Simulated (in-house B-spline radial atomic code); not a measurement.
**Pd²⁵⁺: binding energies from hole states**

How tightly is each shell of Pd²⁵⁺ bound, and how much do the other electrons relax when one leaves?

The numbers are computed with in-house B-spline radial atomic code version 1 (Dirac-Hartree-Fock, average of configuration, Fermi nucleus, basis-set limit), except any that are marked as measured or tabulated.

## (1) The system

```
element       : palladium (Z = 46)
charge        : +25
electrons     : 21
configuration : [Ar] 3d3
Hamiltonian   : Dirac-Coulomb
nucleus       : Fermi, rms radius 4.532 fm
```

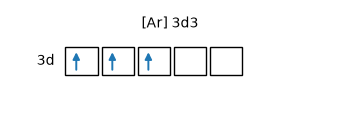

Occupation of the outer shells (arrows by Hund's rule).

The boxes draw the filling by Hund's rule, which heavy ions in jj coupling don't follow; these runs average over all states of the configuration.

The run's settings:

```ini
Z = 46
electrons = 21.0
configuration = [Ar] 3d3
hamiltonian = dirac
method = hf
spin_polarised = False
nucleus = fermi
rms_radius = 4.5318
mass_number = 106
atomic_mass = 105.903480287
speed_of_light = 137.035999084
```

This reference run was done before. Its total energy is -4657.893443 hartree, and its levels are (the highest eight at most):

```tsv
orbital	occupation	energy (eV)	<r> (bohr)
2s1/2	2	-4700.44	0.1368
2p1/2	2	-4429.91	0.1163
2p3/2	4	-4268.02	0.1211
3s1/2	2	-1584.87	0.3519
3p1/2	2	-1476.56	0.3403
3p3/2	4	-1441.98	0.3485
3d3/2	1.2	-1291.14	0.3102
3d5/2	1.8	-1283.86	0.3126
```

## (2) The 1s hole

Changes to the settings of step 1:

```diff
@@ -1,4 +1,4 @@
 Z = 46
-electrons = 21.0
-configuration = [Ar] 3d3
+electrons = 20.0
+configuration = 1s1 2s2 2p6 3s2 3p6 3d3
 hamiltonian = dirac
```

Main fields of the result record, rounded:

```text
status: converged
iterations: 8
energy [hartree]: {"total": -3720.04090573, "kinetic": 3887.74652734, "nuclear": -8378.13463016, "coulomb": 843.271557039, "exact_exchange": -72.924359954}
breit [hartree]: {"gaunt": 1.555765, "retardation": -0.2029961, "frequency_dependence": -0.0152313}
qed [hartree]: {"self_energy": 1.464484, "uehling": -0.1750073, "wichmann_kroll": 0.003113289}
recoil [hartree]: 0.01511095
total_with_corrections [hartree]: -3717.39566675
orbitals [hartree, bohr; first row names the columns]:
  - ["name", "occ", "eps", "<r>"]
  - ["1s1/2", 1.0, -966.25345, 0.031725]
  - ["2s1/2", 2.0, -180.40298, 0.13464]
  - ["2p1/2", 2.0, -171.87833, 0.11369]
  - ["2p3/2", 4.0, -165.47168, 0.11849]
  - ["3s1/2", 2.0, -61.609358, 0.3445]
  - ["3p1/2", 2.0, -57.863473, 0.33114]
  - ["3p3/2", 4.0, -56.481044, 0.33926]
  - ["3d3/2", 1.2, -50.887354, 0.3006]
  - ["3d5/2", 1.8, -50.586807, 0.30311]
sum_r [bohr^k]: {"-1": 182.1345, "1": 4.61695, "2": 1.516784}
energy_minus_base [hartree]: 937.852537
energy_minus_base_with_corrections [hartree]: 935.135219
```

It took 0.45 s on 1 thread, shared host.

energy_minus_base is the energy less that of the reference run.

## (3) The 2s hole

Changes to the settings of step 2:

```diff
@@ -2,3 +2,3 @@
 electrons = 20.0
-configuration = 1s1 2s2 2p6 3s2 3p6 3d3
+configuration = 1s2 2s1 2p6 3s2 3p6 3d3
 hamiltonian = dirac
```

Results of the run:

```text
status: converged
iterations: 8
energy [hartree]: {"total": -4485.54800425, "kinetic": 4695.86973038, "nuclear": -9995.6936886, "coulomb": 907.113291452, "exact_exchange": -92.837337479}
breit [hartree]: {"gaunt": 3.344386, "retardation": -0.3343966, "frequency_dependence": -0.02896279}
qed [hartree]: {"self_energy": 2.367385, "uehling": -0.2899651, "wichmann_kroll": 0.005160036}
recoil [hartree]: 0.0168114
total_with_corrections [hartree]: -4480.46758712
orbitals [hartree, bohr; first row names the columns]:
  - ["name", "occ", "eps", "<r>"]
  - ["1s1/2", 2.0, -946.75455, 0.031847]
  - ["2s1/2", 1.0, -178.57785, 0.13653]
  - ["2p1/2", 2.0, -168.38943, 0.11537]
  - ["2p3/2", 4.0, -162.33693, 0.12012]
  - ["3s1/2", 2.0, -61.155144, 0.3464]
  - ["3p1/2", 2.0, -57.375476, 0.33397]
  - ["3p3/2", 4.0, -56.047342, 0.34189]
  - ["3d3/2", 1.2, -50.777737, 0.30196]
  - ["3d5/2", 1.8, -50.485896, 0.3044]
sum_r [bohr^k]: {"-1": 217.2996, "1": 4.550007, "2": 1.518771}
energy_minus_base [hartree]: 172.345438
energy_minus_base_with_corrections [hartree]: 172.063299
```

It took 0.45 s on 1 thread, shared host.

## (4) The 2p1/2 hole

In configurations, a minus sign after the shell means j = l − 1/2 and a plus sign j = l + 1/2; the count of electrons follows.

Changes to the settings of step 3:

```diff
@@ -2,3 +2,3 @@
 electrons = 20.0
-configuration = 1s2 2s1 2p6 3s2 3p6 3d3
+configuration = 1s2 2s2 2p-1 2p+4 3s2 3p6 3d3
 hamiltonian = dirac
```

Results of the run:

```text
status: converged
iterations: 8
energy [hartree]: {"total": -4495.57431232, "kinetic": 4707.49153777, "nuclear": -10009.1156239, "coulomb": 899.240628885, "exact_exchange": -93.1908550595}
breit [hartree]: {"gaunt": 3.216003, "retardation": -0.3128811, "frequency_dependence": -0.02787469}
qed [hartree]: {"self_energy": 2.501254, "uehling": -0.3049895, "wichmann_kroll": 0.005423915}
recoil [hartree]: 0.01753192
total_with_corrections [hartree]: -4490.4798448
orbitals [hartree, bohr; first row names the columns]:
  - ["name", "occ", "eps", "<r>"]
  - ["1s1/2", 2.0, -948.14142, 0.031819]
  - ["2s1/2", 2.0, -178.33194, 0.13583]
  - ["2p1/2", 1.0, -169.7093, 0.11592]
  - ["2p3/2", 4.0, -163.27573, 0.11984]
  - ["3s1/2", 2.0, -61.297329, 0.34618]
  - ["3p1/2", 2.0, -57.340501, 0.33342]
  - ["3p3/2", 4.0, -56.146498, 0.3413]
  - ["3d3/2", 1.2, -50.735585, 0.30216]
  - ["3d5/2", 1.8, -50.567359, 0.3037]
sum_r [bohr^k]: {"-1": 217.5915, "1": 4.56423, "2": 1.520288}
energy_minus_base [hartree]: 162.31913
energy_minus_base_with_corrections [hartree]: 162.051041
```

It took 0.45 s on 1 thread, shared host.

## (5) The 2p3/2 hole

Changes to the settings of step 4:

```diff
@@ -2,3 +2,3 @@
 electrons = 20.0
-configuration = 1s2 2s2 2p-1 2p+4 3s2 3p6 3d3
+configuration = 1s2 2s2 2p-2 2p+3 3s2 3p6 3d3
 hamiltonian = dirac
```

Results of the run:

```text
status: converged
iterations: 8
energy [hartree]: {"total": -4501.49925039, "kinetic": 4726.1065518, "nuclear": -10035.4492758, "coulomb": 901.335716366, "exact_exchange": -93.4922428039}
breit [hartree]: {"gaunt": 3.302558, "retardation": -0.3128353, "frequency_dependence": -0.02248724}
qed [hartree]: {"self_energy": 2.4897, "uehling": -0.3053011, "wichmann_kroll": 0.005430002}
recoil [hartree]: 0.01747995
total_with_corrections [hartree]: -4496.32470539
orbitals [hartree, bohr; first row names the columns]:
  - ["name", "occ", "eps", "<r>"]
  - ["1s1/2", 2.0, -947.69389, 0.031823]
  - ["2s1/2", 2.0, -178.22742, 0.13587]
  - ["2p1/2", 2.0, -169.22238, 0.11518]
  - ["2p3/2", 3.0, -163.24848, 0.12074]
  - ["3s1/2", 2.0, -61.282398, 0.34627]
  - ["3p1/2", 2.0, -57.459409, 0.33348]
  - ["3p3/2", 4.0, -56.066704, 0.34101]
  - ["3d3/2", 1.2, -50.840404, 0.30142]
  - ["3d5/2", 1.8, -50.480019, 0.30436]
sum_r [bohr^k]: {"-1": 218.164, "1": 4.561078, "2": 1.520069}
energy_minus_base [hartree]: 156.394192
energy_minus_base_with_corrections [hartree]: 156.20618
```

Wall time 0.45 s (1 thread, shared host).

## (6) The 3s hole

Changes to the settings of step 5:

```diff
@@ -2,3 +2,3 @@
 electrons = 20.0
-configuration = 1s2 2s2 2p-2 2p+3 3s2 3p6 3d3
+configuration = 1s2 2s2 2p6 3s1 3p6 3d3
 hamiltonian = dirac
```

Results of the run:

```text
status: converged
iterations: 8
energy [hartree]: {"total": -4599.70392411, "kinetic": 4820.67645133, "nuclear": -10269.1361323, "coulomb": 947.948916152, "exact_exchange": -99.1931592599}
breit [hartree]: {"gaunt": 3.490619, "retardation": -0.3429262, "frequency_dependence": -0.02807224}
qed [hartree]: {"self_energy": 2.463126, "uehling": -0.3012546, "wichmann_kroll": 0.005359231}
recoil [hartree]: 0.01730914
total_with_corrections [hartree]: -4594.39976434
orbitals [hartree, bohr; first row names the columns]:
  - ["name", "occ", "eps", "<r>"]
  - ["1s1/2", 2.0, -942.48671, 0.031845]
  - ["2s1/2", 2.0, -175.6256, 0.13679]
  - ["2p1/2", 2.0, -165.82497, 0.11614]
  - ["2p3/2", 4.0, -159.8614, 0.12092]
  - ["3s1/2", 1.0, -60.701555, 0.34917]
  - ["3p1/2", 2.0, -56.475074, 0.33758]
  - ["3p3/2", 4.0, -55.178375, 0.34563]
  - ["3d3/2", 1.2, -49.919327, 0.30667]
  - ["3d5/2", 1.8, -49.644224, 0.30909]
sum_r [bohr^k]: {"-1": 223.2441, "1": 4.384444, "2": 1.434786}
energy_minus_base [hartree]: 58.1895185
energy_minus_base_with_corrections [hartree]: 58.1311213
```

Run time: 0.45 s. Hardware: 1 thread, shared host.

## (7) The 3p1/2 hole

Changes to the settings of step 6:

```diff
@@ -2,3 +2,3 @@
 electrons = 20.0
-configuration = 1s2 2s2 2p6 3s1 3p6 3d3
+configuration = 1s2 2s2 2p6 3s2 3p-1 3p+4 3d3
 hamiltonian = dirac
```

Results of the run:

```text
status: converged
iterations: 8
energy [hartree]: {"total": -4603.6923855, "kinetic": 4825.14868322, "nuclear": -10275.2321683, "coulomb": 946.10638859, "exact_exchange": -99.7152889962}
breit [hartree]: {"gaunt": 3.464269, "retardation": -0.3381143, "frequency_dependence": -0.02795224}
qed [hartree]: {"self_energy": 2.49309, "uehling": -0.3045539, "wichmann_kroll": 0.005417089}
recoil [hartree]: 0.01750944
total_with_corrections [hartree]: -4598.38271997
orbitals [hartree, bohr; first row names the columns]:
  - ["name", "occ", "eps", "<r>"]
  - ["1s1/2", 2.0, -942.71031, 0.031841]
  - ["2s1/2", 2.0, -175.82341, 0.13658]
  - ["2p1/2", 2.0, -165.83949, 0.1163]
  - ["2p3/2", 4.0, -160.01242, 0.12087]
  - ["3s1/2", 2.0, -60.454623, 0.3495]
  - ["3p1/2", 1.0, -56.801236, 0.33703]
  - ["3p3/2", 4.0, -55.369846, 0.34533]
  - ["3d3/2", 1.2, -49.831046, 0.30634]
  - ["3d5/2", 1.8, -49.732262, 0.30892]
sum_r [bohr^k]: {"-1": 223.3766, "1": 4.393936, "2": 1.440435}
energy_minus_base [hartree]: 54.2010571
energy_minus_base_with_corrections [hartree]: 54.1481657
```

It took 0.45 s on 1 thread, shared host.

## (8) The 3p3/2 hole

Changes to the settings of step 7:

```diff
@@ -2,3 +2,3 @@
 electrons = 20.0
-configuration = 1s2 2s2 2p6 3s2 3p-1 3p+4 3d3
+configuration = 1s2 2s2 2p6 3s2 3p-2 3p+3 3d3
 hamiltonian = dirac
```

Results of the run:

```text
status: converged
iterations: 8
energy [hartree]: {"total": -4604.95907634, "kinetic": 4829.1338148, "nuclear": -10281.4121575, "coulomb": 947.124963794, "exact_exchange": -99.8056974254}
breit [hartree]: {"gaunt": 3.48271, "retardation": -0.3380657, "frequency_dependence": -0.02668103}
qed [hartree]: {"self_energy": 2.490685, "uehling": -0.3046324, "wichmann_kroll": 0.005418613}
recoil [hartree]: 0.01749206
total_with_corrections [hartree]: -4599.63214967
orbitals [hartree, bohr; first row names the columns]:
  - ["name", "occ", "eps", "<r>"]
  - ["1s1/2", 2.0, -942.60167, 0.031842]
  - ["2s1/2", 2.0, -175.76604, 0.13659]
  - ["2p1/2", 2.0, -165.91906, 0.11611]
  - ["2p3/2", 4.0, -159.8842, 0.12106]
  - ["3s1/2", 2.0, -60.428628, 0.34955]
  - ["3p1/2", 2.0, -56.640156, 0.33743]
  - ["3p3/2", 3.0, -55.387504, 0.34521]
  - ["3d3/2", 1.2, -49.959189, 0.30662]
  - ["3d5/2", 1.8, -49.599098, 0.30893]
sum_r [bohr^k]: {"-1": 223.511, "1": 4.386956, "2": 1.435078}
energy_minus_base [hartree]: 52.9343663
energy_minus_base_with_corrections [hartree]: 52.898736
```

It took 0.45 s on 1 thread, shared host.

## (9) The 3d hole

Changes to the settings of step 8:

```diff
@@ -2,3 +2,3 @@
 electrons = 20.0
-configuration = 1s2 2s2 2p6 3s2 3p-2 3p+3 3d3
+configuration = 1s2 2s2 2p6 3s2 3p6 3d2
 hamiltonian = dirac
```

Results of the run:

```text
status: converged
iterations: 8
energy [hartree]: {"total": -4610.68246884, "kinetic": 4835.38596651, "nuclear": -10290.2424743, "coulomb": 946.241833068, "exact_exchange": -102.067794142}
breit [hartree]: {"gaunt": 3.509326, "retardation": -0.3424756, "frequency_dependence": -0.02784642}
qed [hartree]: {"self_energy": 2.493091, "uehling": -0.3046209, "wichmann_kroll": 0.005418574}
recoil [hartree]: 0.01757388
total_with_corrections [hartree]: -4605.33200317
orbitals [hartree, bohr; first row names the columns]:
  - ["name", "occ", "eps", "<r>"]
  - ["1s1/2", 2.0, -942.52264, 0.031847]
  - ["2s1/2", 2.0, -176.01283, 0.13661]
  - ["2p1/2", 2.0, -166.09911, 0.11612]
  - ["2p3/2", 4.0, -160.14054, 0.12089]
  - ["3s1/2", 2.0, -60.708765, 0.34893]
  - ["3p1/2", 2.0, -56.745739, 0.33701]
  - ["3p3/2", 4.0, -55.446971, 0.34498]
  - ["3d3/2", 0.8, -50.155653, 0.30581]
  - ["3d5/2", 1.2, -49.879744, 0.30821]
sum_r [bohr^k]: {"-1": 223.7029, "1": 4.418989, "2": 1.458219}
energy_minus_base [hartree]: 47.2109738
energy_minus_base_with_corrections [hartree]: 47.1988825
```

Wall time 0.44 s (1 thread, shared host).

## (10) Binding energies

| hole | ΔSCF (eV) | with Breit, QED, recoil (eV) | −ε of the parent (eV) | −ε less ΔSCF (eV) |
| --- | --- | --- | --- | --- |
| 1s | 25520.3 | 25446.3 | 25555.9 | 35.64 |
| 2s | 4689.76 | 4682.08 | 4700.44 | 10.69 |
| 2p1/2 | 4416.93 | 4409.63 | 4429.91 | 12.98 |
| 2p3/2 | 4255.70 | 4250.59 | 4268.02 | 12.32 |
| 3s | 1583.42 | 1581.83 | 1584.87 | 1.45 |
| 3p1/2 | 1474.89 | 1473.45 | 1476.56 | 1.67 |
| 3p3/2 | 1440.42 | 1439.45 | 1441.98 | 1.56 |
| 3d | 1284.68 | 1284.35 | - | - |

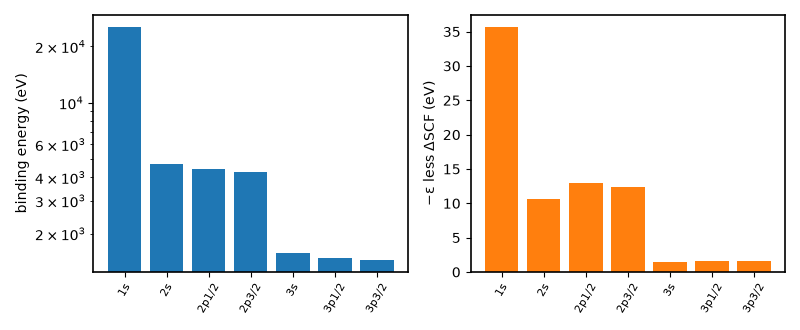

Binding energies (left) and their distance from the parent's orbital energies (right).

Every ΔSCF value lies below −ε, since the other electrons relax into the hole: by 35.6 eV for 1s and 1.56 eV for 3p3/2. The difference of the 1s and 2p3/2 holes gives a Kα1 line at 21195.7 eV for this charge state (with Breit, QED and recoil). The spin-orbit splitting of the 2p hole is 159.05 eV with those corrections. A dash stands where an open shell is averaged over j, so that no single parent level belongs to the hole. Values are for the free ion, measured from the vacuum level.
